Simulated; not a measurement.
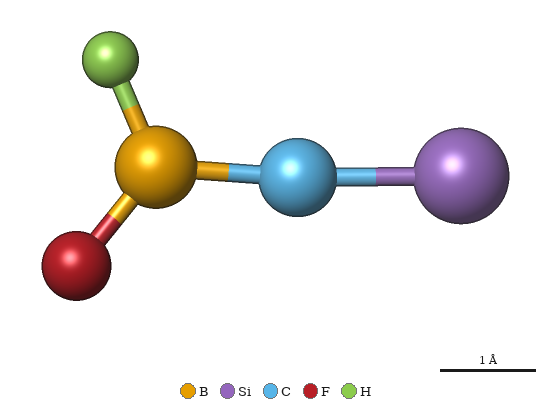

This is the input geometry for a relaxation of CHBFSi (multiplicity 2). The picture is a ball-and-stick view, seen face on.



These are results of UKS PBE0-D4/def2-TZVP, not measurements.

Input file:
```yaml
crystal:
  periodic: [false, false, false]
  atoms:
    - {symbol: B, position_ang: [-0.593861, 1.059671, 0.119702]}
    - {symbol: Si, position_ang: [0.381609, -1.691245, -1.251126]}
    - {symbol: C, position_ang: [-0.094495, -0.224956, -0.471243]}
    - {symbol: F, position_ang: [-0.102527, 1.639681, 1.224697]}
    - {symbol: H, position_ang: [-1.525139, 1.614877, -0.460730]}
basis:
  gaussian: {orbitals: def2-TZVP}
magnetization: {spin_polarized: true, initial_magnetization: 1}
hamiltonian: {xc: pbe0, dispersion: d4}
relax: {f_tol: 0.005, max_steps: 200}
```

Launched with:
```bash
dft run in.yaml --threads 2 --pin off --events-out ev --progress --plain --max-ram 4352MiB
```

Question: Predict the outcome.

Answer: Over 6 geometry steps the energy falls by 2.80 kJ/mol. Largest force component: 0.83 eV/Å at the start, 0.003 eV/Å at the end. F4 moves most after the best rigid fit: 0.043 Å. By element the largest moves are F 0.043 Å, Si 0.038 Å, B 0.024 Å, H 0.021 Å, C 0.007 Å. Near-neighbour distances that change, for instance: Si2–C3 1.728 → 1.698 Å, B1–H5 1.230 → 1.203 Å, B1–F4 1.341 → 1.331 Å, B1–C3 1.500 → 1.495 Å. Bond angles that change, for instance: C3–B1–F4 125.0° → 122.6°, C3–B1–H5 116.9° → 119.2°.

Final geometry:

```xyz
5

B    -0.6091    1.0587    0.1011
Si    0.3888   -1.6681   -1.2220
C    -0.1002   -0.2231   -0.4756
F    -0.0946    1.6043    1.2014
H    -1.5192    1.6263   -0.4436
```

The PBE0-D4/def2-TZVP run behind this (5 atoms in its input) took 28 s of wall time on 2 threads of Intel Xeon at 2.6 GHz. The host was shared, and the program was a development build.
